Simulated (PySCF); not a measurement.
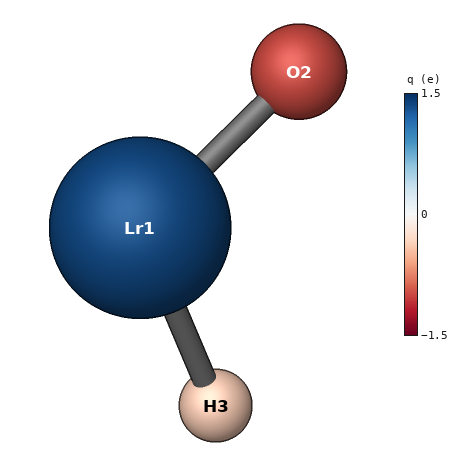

Atoms are coloured by their atomic polar tensor charges. Charge 0, singlet. Computed geometry: PBE0/RSC97/def2-TZVP with core potentials optimisation. Method: RKS-based PBE0, Lr Stuttgart RSC 1997 with ECP60, O def2-TZVP, H def2-TZVP; scalar-relativistic core potentials; density fitting (PySCF 2.14.0).

List the atomic polar tensor charges.

| atom | value (e) |
| --- | --- |
| Lr1 | 1.35 |
| O2 | −0.98 |
| H3 | −0.37 |

The search tried a few shapes and spins; others may lie lower.

Cost: the PySCF run behind this (3 atoms in its input) needed 41 s on 4 threads (processor not recorded).
